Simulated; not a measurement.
**Molecular dynamics of Si2H5O (charge +1) (part 1 of 2)**

- system: Si2H5O, charge +1, SMILES O[SiH2][SiH2+]
- method: RKS revPBE/STO-3G

It belongs to a series of runs on one base structure; here: dynamics from the start.

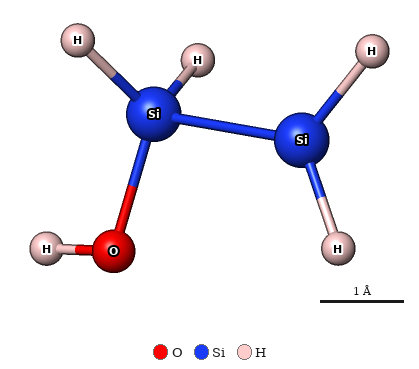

The structure as given in the input (ball-and-stick view, seen at a tilt). Bond lengths as drawn: H–O 1.04 Å, H–Si 1.47 Å, O–Si 1.74 Å and Si–Si 2.31 Å.

Input file
```yaml
crystal:
  periodic: [false, false, false]
  atoms:
    - { symbol: O, position_ang: [-1.69299, 0.007773, -0.580928] }
    - { symbol: Si, position_ang: [-0.127288, 0.735602, -0.347812] }
    - { symbol: Si, position_ang: [0.90158, -1.023101, 0.737356] }
    - { symbol: H, position_ang: [-2.240336, 0.731595, -1.082407] }
    - { symbol: H, position_ang: [0.670822, 0.993943, -1.555593] }
    - { symbol: H, position_ang: [-0.055641, 1.878333, 0.574552] }
    - { symbol: H, position_ang: [2.297531, -1.015488, 1.212396] }
    - { symbol: H, position_ang: [0.246322, -2.308647, 1.042436] }
total_charge: 1
basis:
  gaussian: { orbitals: STO-3G }
hamiltonian:
  xc: revpbe
md:
  timestep: 0.5
  n_steps: 100
  ensemble: nvt_nose_hoover
  temperature: 50.0
  initial_velocities: maxwell_boltzmann
  seed: 210465
```

Hardware: 1 thread of Intel Xeon (Granite Rapids), 12 GiB of memory available, shared host.

Run as:
```bash
dft run input.yaml --threads 1 --pin off --max-ram 2048MiB --backend cpu --events-out ev --progress --plain --runs-dir out
```

The program's output
```
Engine: dft, x86_64-unknown-linux-gnu
Functional definition: revPBE
  parameter kappa = 1.245
  parameter beta = 0.06672455060314922
  exchange = pbe_x(kappa = kappa, mu = beta*pi^2/3)
  correlation = pbe_c(beta = beta)
361 factors; integrals over basis functions are off by at most 1.1e-5 eV
mean field evaluation 1: about -17655.8302 eV, gradient 3.9e1 eV
mean field evaluation 2: about -17530.9721 eV, gradient 1.8e2 eV
mean field evaluation 4: about -17618.6592 eV, gradient 7.2e1 eV
mean field evaluation 8: about -17626.5381 eV, gradient 7.5e1 eV
mean field evaluation 16: about -17661.7580 eV, gradient 1.9e-4 eV
mean field -17661.75804962 eV, -649.0576367538 hartree, gradient 1.2e-5 eV, S^2 0.000000; 1 other end points of the search recorded, 0 dependent functions left out
the calculation of the forces begins
reference -17661.75807680 eV, -649.0576377527 hartree; 20, 20 occupied and 8, 8 virtual orbitals, 361 factors
md step     0: t =     0.00 fs  T =    50.0 K  F+E_penalty+E_count = -17661.75804962 eV  E_kin = 0.038778 eV  conserved = -17661.71927162 eV  (81 SCF iters)
these checks for a lower state are left out or cut short: starts, cluster_reference, orbital_swaps, neighbouring_geometries, increment
361 factors; integrals over basis functions are off by at most 1.1e-5 eV
mean field evaluation 32: about -17661.7557 eV, gradient 5.5e-4 eV
mean field -17661.75565234 eV, -649.0575486556 hartree, gradient 5.0e-6 eV, S^2 0.000000; 0 other end points of the search recorded, 0 dependent functions left out
the calculation of the forces begins
reference -17661.75567953 eV, -649.0575496548 hartree; 20, 20 occupied and 8, 8 virtual orbitals, 361 factors
md step     1: t =     0.50 fs  T =    47.0 K  F+E_penalty+E_count = -17661.75565234 eV  E_kin = 0.036428 eV  conserved = -17661.71922460 eV  (22 SCF iters)
[... from here on the SCF iterations and repeated set-up lines of each step are left out, up to the last step ...]
md step     2: t =     1.00 fs  T =    39.1 K  F+E_penalty+E_count = -17661.74937618 eV  E_kin = 0.030318 eV  conserved = -17661.71905876 eV  (22 SCF iters)
md step     3: t =     1.50 fs  T =    29.7 K  F+E_penalty+E_count = -17661.74185507 eV  E_kin = 0.023010 eV  conserved = -17661.71884555 eV  (21 SCF iters)
md step     4: t =     2.00 fs  T =    22.8 K  F+E_penalty+E_count = -17661.73640509 eV  E_kin = 0.017711 eV  conserved = -17661.71869528 eV  (21 SCF iters)
md step     5: t =     2.50 fs  T =    21.5 K  F+E_penalty+E_count = -17661.73534371 eV  E_kin = 0.016655 eV  conserved = -17661.71869080 eV  (21 SCF iters)
md step     6: t =     3.00 fs  T =    25.7 K  F+E_penalty+E_count = -17661.73874467 eV  E_kin = 0.019918 eV  conserved = -17661.71883019 eV  (22 SCF iters)
md step     7: t =     3.50 fs  T =    32.8 K  F+E_penalty+E_count = -17661.74446430 eV  E_kin = 0.025441 eV  conserved = -17661.71902962 eV  (22 SCF iters)
md step     8: t =     4.00 fs  T =    39.0 K  F+E_penalty+E_count = -17661.74939822 eV  E_kin = 0.030225 eV  conserved = -17661.71918318 eV  (22 SCF iters)
md step     9: t =     4.50 fs  T =    41.1 K  F+E_penalty+E_count = -17661.75109709 eV  E_kin = 0.031886 eV  conserved = -17661.71922600 eV  (22 SCF iters)
md step    10: t =     5.00 fs  T =    38.2 K  F+E_penalty+E_count = -17661.74879480 eV  E_kin = 0.029657 eV  conserved = -17661.71915681 eV  (22 SCF iters)
md step    11: t =     5.50 fs  T =    31.6 K  F+E_penalty+E_count = -17661.74347654 eV  E_kin = 0.024480 eV  conserved = -17661.71902039 eV  (21 SCF iters)
md step    12: t =     6.00 fs  T =    23.7 K  F+E_penalty+E_count = -17661.73721581 eV  E_kin = 0.018367 eV  conserved = -17661.71887640 eV  (21 SCF iters)
md step    13: t =     6.50 fs  T =    17.4 K  F+E_penalty+E_count = -17661.73224565 eV  E_kin = 0.013501 eV  conserved = -17661.71877567 eV  (21 SCF iters)
md step    14: t =     7.00 fs  T =    14.7 K  F+E_penalty+E_count = -17661.73014399 eV  E_kin = 0.011429 eV  conserved = -17661.71874888 eV  (20 SCF iters)
md step    15: t =     7.50 fs  T =    16.2 K  F+E_penalty+E_count = -17661.73133197 eV  E_kin = 0.012566 eV  conserved = -17661.71880324 eV  (20 SCF iters)
md step    16: t =     8.00 fs  T =    20.7 K  F+E_penalty+E_count = -17661.73495573 eV  E_kin = 0.016076 eV  conserved = -17661.71892183 eV  (21 SCF iters)
md step    17: t =     8.50 fs  T =    26.0 K  F+E_penalty+E_count = -17661.73916563 eV  E_kin = 0.020149 eV  conserved = -17661.71906458 eV  (21 SCF iters)
md step    18: t =     9.00 fs  T =    29.2 K  F+E_penalty+E_count = -17661.74176635 eV  E_kin = 0.022647 eV  conserved = -17661.71917448 eV  (21 SCF iters)
md step    19: t =     9.50 fs  T =    28.3 K  F+E_penalty+E_count = -17661.74111741 eV  E_kin = 0.021986 eV  conserved = -17661.71919523 eV  (21 SCF iters)
md step    20: t =    10.00 fs  T =    23.2 K  F+E_penalty+E_count = -17661.73699245 eV  E_kin = 0.017964 eV  conserved = -17661.71910049 eV  (21 SCF iters)
md step    21: t =    10.50 fs  T =    15.6 K  F+E_penalty+E_count = -17661.73094417 eV  E_kin = 0.012101 eV  conserved = -17661.71892187 eV  (21 SCF iters)
md step    22: t =    11.00 fs  T =     9.2 K  F+E_penalty+E_count = -17661.72577639 eV  E_kin = 0.007111 eV  conserved = -17661.71874848 eV  (20 SCF iters)
md step    23: t =    11.50 fs  T =     7.2 K  F+E_penalty+E_count = -17661.72416668 eV  E_kin = 0.005572 eV  conserved = -17661.71868130 eV  (20 SCF iters)
md step    24: t =    12.00 fs  T =    10.9 K  F+E_penalty+E_count = -17661.72714259 eV  E_kin = 0.008468 eV  conserved = -17661.71876523 eV  (21 SCF iters)
md step    25: t =    12.50 fs  T =    18.8 K  F+E_penalty+E_count = -17661.73341184 eV  E_kin = 0.014554 eV  conserved = -17661.71895476 eV  (21 SCF iters)
md step    26: t =    13.00 fs  T =    27.1 K  F+E_penalty+E_count = -17661.74004347 eV  E_kin = 0.021006 eV  conserved = -17661.71914588 eV  (21 SCF iters)
md step    27: t =    13.50 fs  T =    32.1 K  F+E_penalty+E_count = -17661.74403822 eV  E_kin = 0.024917 eV  conserved = -17661.71924476 eV  (21 SCF iters)
md step    28: t =    14.00 fs  T =    31.9 K  F+E_penalty+E_count = -17661.74377811 eV  E_kin = 0.024702 eV  conserved = -17661.71921613 eV  (21 SCF iters)
md step    29: t =    14.50 fs  T =    26.7 K  F+E_penalty+E_count = -17661.73960880 eV  E_kin = 0.020677 eV  conserved = -17661.71908675 eV  (21 SCF iters)
md step    30: t =    15.00 fs  T =    19.0 K  F+E_penalty+E_count = -17661.73347056 eV  E_kin = 0.014721 eV  conserved = -17661.71891738 eV  (21 SCF iters)
md step    31: t =    15.50 fs  T =    12.1 K  F+E_penalty+E_count = -17661.72797267 eV  E_kin = 0.009377 eV  conserved = -17661.71877177 eV  (21 SCF iters)
md step    32: t =    16.00 fs  T =     8.9 K  F+E_penalty+E_count = -17661.72538760 eV  E_kin = 0.006874 eV  conserved = -17661.71869697 eV  (22 SCF iters)
md step    33: t =    16.50 fs  T =    10.8 K  F+E_penalty+E_count = -17661.72689111 eV  E_kin = 0.008365 eV  conserved = -17661.71871515 eV  (22 SCF iters)
md step    34: t =    17.00 fs  T =    17.5 K  F+E_penalty+E_count = -17661.73219837 eV  E_kin = 0.013576 eV  conserved = -17661.71882142 eV  (21 SCF iters)
md step    35: t =    17.50 fs  T =    26.9 K  F+E_penalty+E_count = -17661.73964200 eV  E_kin = 0.020871 eV  conserved = -17661.71898454 eV  (22 SCF iters)
md step    36: t =    18.00 fs  T =    35.8 K  F+E_penalty+E_count = -17661.74668335 eV  E_kin = 0.027770 eV  conserved = -17661.71914981 eV  (22 SCF iters)
md step    37: t =    18.50 fs  T =    41.0 K  F+E_penalty+E_count = -17661.75078783 eV  E_kin = 0.031801 eV  conserved = -17661.71925109 eV  (22 SCF iters)
md step    38: t =    19.00 fs  T =    40.6 K  F+E_penalty+E_count = -17661.75045820 eV  E_kin = 0.031517 eV  conserved = -17661.71923509 eV  (22 SCF iters)
md step    39: t =    19.50 fs  T =    35.2 K  F+E_penalty+E_count = -17661.74603403 eV  E_kin = 0.027261 eV  conserved = -17661.71909440 eV  (22 SCF iters)
md step    40: t =    20.00 fs  T =    27.4 K  F+E_penalty+E_count = -17661.73976178 eV  E_kin = 0.021219 eV  conserved = -17661.71888807 eV  (22 SCF iters)
md step    41: t =    20.50 fs  T =    21.3 K  F+E_penalty+E_count = -17661.73485475 eV  E_kin = 0.016496 eV  conserved = -17661.71872300 eV  (22 SCF iters)
md step    42: t =    21.00 fs  T =    20.0 K  F+E_penalty+E_count = -17661.73385891 eV  E_kin = 0.015547 eV  conserved = -17661.71869181 eV  (22 SCF iters)
md step    43: t =    21.50 fs  T =    24.3 K  F+E_penalty+E_count = -17661.73725946 eV  E_kin = 0.018849 eV  conserved = -17661.71880893 eV  (21 SCF iters)
md step    44: t =    22.00 fs  T =    31.8 K  F+E_penalty+E_count = -17661.74326105 eV  E_kin = 0.024682 eV  conserved = -17661.71900126 eV  (21 SCF iters)
md step    45: t =    22.50 fs  T =    38.9 K  F+E_penalty+E_count = -17661.74887966 eV  E_kin = 0.030170 eV  conserved = -17661.71916172 eV  (20 SCF iters)
md step    46: t =    23.00 fs  T =    42.3 K  F+E_penalty+E_count = -17661.75156810 eV  E_kin = 0.032838 eV  conserved = -17661.71921672 eV  (21 SCF iters)
md step    47: t =    23.50 fs  T =    40.9 K  F+E_penalty+E_count = -17661.75037153 eV  E_kin = 0.031737 eV  conserved = -17661.71915693 eV  (21 SCF iters)
md step    48: t =    24.00 fs  T =    35.7 K  F+E_penalty+E_count = -17661.74612096 eV  E_kin = 0.027653 eV  conserved = -17661.71902409 eV  (21 SCF iters)
md step    49: t =    24.50 fs  T =    29.0 K  F+E_penalty+E_count = -17661.74082386 eV  E_kin = 0.022530 eV  conserved = -17661.71887921 eV  (21 SCF iters)
md step    50: t =    25.00 fs  T =    23.9 K  F+E_penalty+E_count = -17661.73672050 eV  E_kin = 0.018554 eV  conserved = -17661.71877606 eV  (21 SCF iters)
md step    51: t =    25.50 fs  T =    22.3 K  F+E_penalty+E_count = -17661.73542497 eV  E_kin = 0.017308 eV  conserved = -17661.71874790 eV  (21 SCF iters)
md step    52: t =    26.00 fs  T =    24.8 K  F+E_penalty+E_count = -17661.73738135 eV  E_kin = 0.019231 eV  conserved = -17661.71880345 eV  (22 SCF iters)
md step    53: t =    26.50 fs  T =    30.3 K  F+E_penalty+E_count = -17661.74171777 eV  E_kin = 0.023471 eV  conserved = -17661.71892652 eV  (22 SCF iters)
md step    54: t =    27.00 fs  T =    36.3 K  F+E_penalty+E_count = -17661.74651128 eV  E_kin = 0.028147 eV  conserved = -17661.71907709 eV  (22 SCF iters)
md step    55: t =    27.50 fs  T =    40.0 K  F+E_penalty+E_count = -17661.74943793 eV  E_kin = 0.030991 eV  conserved = -17661.71919685 eV  (22 SCF iters)
md step    56: t =    28.00 fs  T =    39.0 K  F+E_penalty+E_count = -17661.74869851 eV  E_kin = 0.030263 eV  conserved = -17661.71922564 eV  (22 SCF iters)
md step    57: t =    28.50 fs  T =    33.1 K  F+E_penalty+E_count = -17661.74394174 eV  E_kin = 0.025637 eV  conserved = -17661.71913116 eV  (22 SCF iters)
md step    58: t =    29.00 fs  T =    24.0 K  F+E_penalty+E_count = -17661.73672309 eV  E_kin = 0.018639 eV  conserved = -17661.71894006 eV  (22 SCF iters)
md step    59: t =    29.50 fs  T =    15.7 K  F+E_penalty+E_count = -17661.73004757 eV  E_kin = 0.012182 eV  conserved = -17661.71874306 eV  (22 SCF iters)
md step    60: t =    30.00 fs  T =    11.9 K  F+E_penalty+E_count = -17661.72696213 eV  E_kin = 0.009203 eV  conserved = -17661.71865132 eV  (21 SCF iters)
md step    61: t =    30.50 fs  T =    14.3 K  F+E_penalty+E_count = -17661.72887431 eV  E_kin = 0.011058 eV  conserved = -17661.71872298 eV  (21 SCF iters)
md step    62: t =    31.00 fs  T =    21.5 K  F+E_penalty+E_count = -17661.73468259 eV  E_kin = 0.016691 eV  conserved = -17661.71891903 eV  (21 SCF iters)
md step    63: t =    31.50 fs  T =    29.9 K  F+E_penalty+E_count = -17661.74135811 eV  E_kin = 0.023184 eV  conserved = -17661.71913063 eV  (21 SCF iters)
md step    64: t =    32.00 fs  T =    35.2 K  F+E_penalty+E_count = -17661.74558347 eV  E_kin = 0.027327 eV  conserved = -17661.71925238 eV  (21 SCF iters)
md step    65: t =    32.50 fs  T =    35.0 K  F+E_penalty+E_count = -17661.74537451 eV  E_kin = 0.027172 eV  conserved = -17661.71923948 eV  (21 SCF iters)
md step    66: t =    33.00 fs  T =    29.4 K  F+E_penalty+E_count = -17661.74081702 eV  E_kin = 0.022779 eV  conserved = -17661.71911445 eV  (21 SCF iters)
md step    67: t =    33.50 fs  T =    20.5 K  F+E_penalty+E_count = -17661.73376849 eV  E_kin = 0.015936 eV  conserved = -17661.71893921 eV  (21 SCF iters)
md step    68: t =    34.00 fs  T =    11.9 K  F+E_penalty+E_count = -17661.72692043 eV  E_kin = 0.009266 eV  conserved = -17661.71878122 eV  (21 SCF iters)
md step    69: t =    34.50 fs  T =     6.7 K  F+E_penalty+E_count = -17661.72273636 eV  E_kin = 0.005184 eV  conserved = -17661.71869170 eV  (21 SCF iters)
md step    70: t =    35.00 fs  T =     6.5 K  F+E_penalty+E_count = -17661.72262450 eV  E_kin = 0.005076 eV  conserved = -17661.71869649 eV  (21 SCF iters)
md step    71: t =    35.50 fs  T =    11.4 K  F+E_penalty+E_count = -17661.72651295 eV  E_kin = 0.008879 eV  conserved = -17661.71879359 eV  (21 SCF iters)
md step    72: t =    36.00 fs  T =    19.5 K  F+E_penalty+E_count = -17661.73288141 eV  E_kin = 0.015110 eV  conserved = -17661.71895297 eV  (21 SCF iters)
md step    73: t =    36.50 fs  T =    27.5 K  F+E_penalty+E_count = -17661.73925066 eV  E_kin = 0.021346 eV  conserved = -17661.71911949 eV  (64 SCF iters)
md step    74: t =    37.00 fs  T =    32.4 K  F+E_penalty+E_count = -17661.74306650 eV  E_kin = 0.025100 eV  conserved = -17661.71922454 eV  (21 SCF iters)
md step    75: t =    37.50 fs  T =    32.1 K  F+E_penalty+E_count = -17661.74277202 eV  E_kin = 0.024864 eV  conserved = -17661.71921176 eV  (21 SCF iters)
md step    76: t =    38.00 fs  T =    27.0 K  F+E_penalty+E_count = -17661.73865409 eV  E_kin = 0.020929 eV  conserved = -17661.71907248 eV  (21 SCF iters)
md step    77: t =    38.50 fs  T =    19.9 K  F+E_penalty+E_count = -17661.73293178 eV  E_kin = 0.015446 eV  conserved = -17661.71886795 eV  (21 SCF iters)
md step    78: t =    39.00 fs  T =    14.8 K  F+E_penalty+E_count = -17661.72878257 eV  E_kin = 0.011482 eV  conserved = -17661.71870936 eV  (21 SCF iters)
md step    79: t =    39.50 fs  T =    14.7 K  F+E_penalty+E_count = -17661.72864788 eV  E_kin = 0.011388 eV  conserved = -17661.71869050 eV  (21 SCF iters)
md step    80: t =    40.00 fs  T =    19.9 K  F+E_penalty+E_count = -17661.73282331 eV  E_kin = 0.015461 eV  conserved = -17661.71882097 eV  (22 SCF iters)
md step    81: t =    40.50 fs  T =    28.1 K  F+E_penalty+E_count = -17661.73930947 eV  E_kin = 0.021786 eV  conserved = -17661.71901963 eV  (22 SCF iters)
md step    82: t =    41.00 fs  T =    35.3 K  F+E_penalty+E_count = -17661.74502089 eV  E_kin = 0.027394 eV  conserved = -17661.71917458 eV  (22 SCF iters)
md step    83: t =    41.50 fs  T =    38.5 K  F+E_penalty+E_count = -17661.74748463 eV  E_kin = 0.029878 eV  conserved = -17661.71921405 eV  (22 SCF iters)
md step    84: t =    42.00 fs  T =    36.8 K  F+E_penalty+E_count = -17661.74597317 eV  E_kin = 0.028508 eV  conserved = -17661.71913523 eV  (22 SCF iters)
md step    85: t =    42.50 fs  T =    31.4 K  F+E_penalty+E_count = -17661.74160255 eV  E_kin = 0.024341 eV  conserved = -17661.71898698 eV  (22 SCF iters)
md step    86: t =    43.00 fs  T =    25.2 K  F+E_penalty+E_count = -17661.73661535 eV  E_kin = 0.019554 eV  conserved = -17661.71883492 eV  (22 SCF iters)
md step    87: t =    43.50 fs  T =    21.2 K  F+E_penalty+E_count = -17661.73336401 eV  E_kin = 0.016442 eV  conserved = -17661.71873409 eV  (21 SCF iters)
md step    88: t =    44.00 fs  T =    21.4 K  F+E_penalty+E_count = -17661.73342825 eV  E_kin = 0.016561 eV  conserved = -17661.71871625 eV  (21 SCF iters)
md step    89: t =    44.50 fs  T =    26.0 K  F+E_penalty+E_count = -17661.73709057 eV  E_kin = 0.020194 eV  conserved = -17661.71878717 eV  (20 SCF iters)
md step    90: t =    45.00 fs  T =    33.9 K  F+E_penalty+E_count = -17661.74323659 eV  E_kin = 0.026253 eV  conserved = -17661.71892669 eV  (21 SCF iters)
md step    91: t =    45.50 fs  T =    42.0 K  F+E_penalty+E_count = -17661.74968080 eV  E_kin = 0.032601 eV  conserved = -17661.71909080 eV  (21 SCF iters)
md step    92: t =    46.00 fs  T =    47.4 K  F+E_penalty+E_count = -17661.75387945 eV  E_kin = 0.036752 eV  conserved = -17661.71921784 eV  (21 SCF iters)
md step    93: t =    46.50 fs  T =    47.5 K  F+E_penalty+E_count = -17661.75390881 eV  E_kin = 0.036839 eV  conserved = -17661.71924593 eV  (21 SCF iters)
md step    94: t =    47.00 fs  T =    41.9 K  F+E_penalty+E_count = -17661.74941632 eV  E_kin = 0.032529 eV  conserved = -17661.71914339 eV  (21 SCF iters)
md step    95: t =    47.50 fs  T =    32.8 K  F+E_penalty+E_count = -17661.74207121 eV  E_kin = 0.025455 eV  conserved = -17661.71893992 eV  (21 SCF iters)
md step    96: t =    48.00 fs  T =    24.1 K  F+E_penalty+E_count = -17661.73506304 eV  E_kin = 0.018709 eV  conserved = -17661.71873031 eV  (21 SCF iters)
md step    97: t =    48.50 fs  T =    19.9 K  F+E_penalty+E_count = -17661.73163344 eV  E_kin = 0.015421 eV  conserved = -17661.71862895 eV  (21 SCF iters)
md step    98: t =    49.00 fs  T =    22.1 K  F+E_penalty+E_count = -17661.73334499 eV  E_kin = 0.017106 eV  conserved = -17661.71869502 eV  (21 SCF iters)
md step    99: t =    49.50 fs  T =    29.4 K  F+E_penalty+E_count = -17661.73918880 eV  E_kin = 0.022804 eV  conserved = -17661.71888962 eV  (21 SCF iters)
these checks for a lower state are left out or cut short: starts, cluster_reference, orbital_swaps, neighbouring_geometries, increment
361 factors; integrals over basis functions are off by at most 1.7e-5 eV
mean field -17661.74616062 eV, -649.0571998412 hartree, gradient 6.8e-6 eV, S^2 0.000000; 0 other end points of the search recorded, 0 dependent functions left out
the calculation of the forces begins
reference -17661.74618790 eV, -649.0572008439 hartree; 20, 20 occupied and 8, 8 virtual orbitals, 361 factors
361 factors; integrals over basis functions are off by at most 1.7e-5 eV
mean field evaluation 672: about -17634.8739 eV, gradient 7.7e1 eV
mean field -17661.74616062 eV, -649.0571998412 hartree, gradient 6.8e-6 eV, S^2 0.000000; 2 other end points of the search recorded, 0 dependent functions left out
the calculation of the forces begins
reference -17661.74618790 eV, -649.0572008439 hartree; 20, 20 occupied and 8, 8 virtual orbitals, 361 factors
md step   100: t =    50.00 fs  T =    38.2 K  F+E_penalty+E_count = -17661.74616062 eV  E_kin = 0.029626 eV  conserved = -17661.71910389 eV  (51 SCF iters)
```

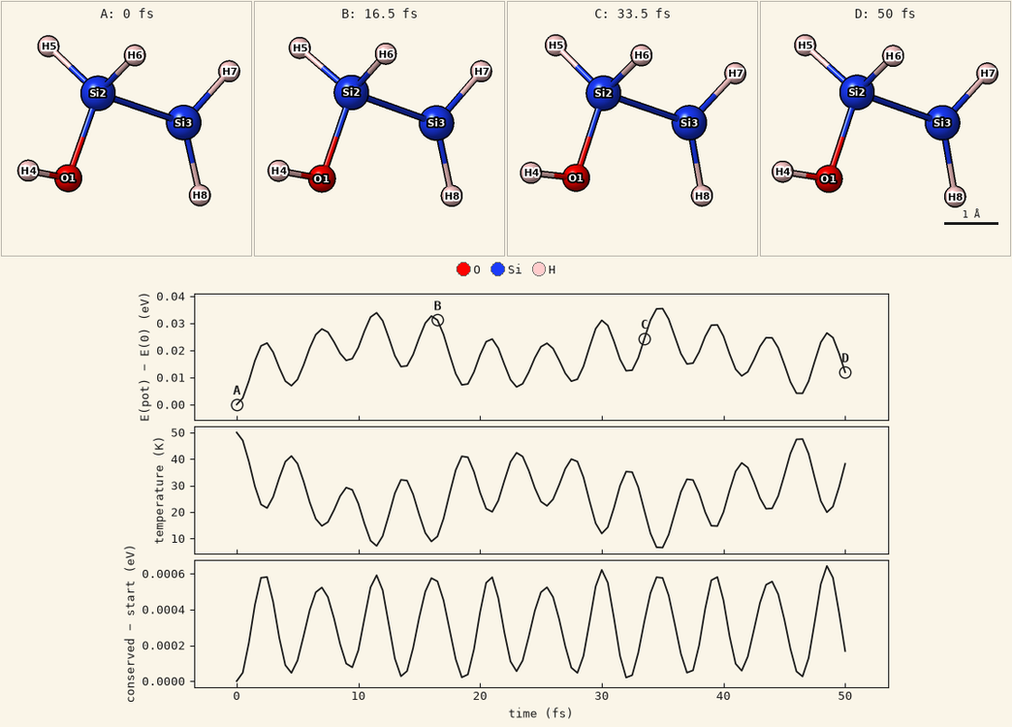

Frames of the molecular dynamics (ball-and-stick, seen at a tilt) above the curves, on which the letters mark them. The trajectory kept here has 101 frames over 50 fs. The temperature starts at 50 K, ranges from 7 to 50 K and averages 27 K over the second half. The potential energy ends 0.012 eV above its first value. The conserved quantity stays within 0.00064 eV. After an unweighted best fit of the last frame on the first, the root-mean-square displacement is 0.08 Å, and H4 has moved furthest (0.15 Å).

The revPBE/STO-3G dynamics run behind this (8 atoms in its input) took 59 s on one thread of Intel Xeon 6975P-C (Granite Rapids). The machine was shared with other jobs. The program was a development build.
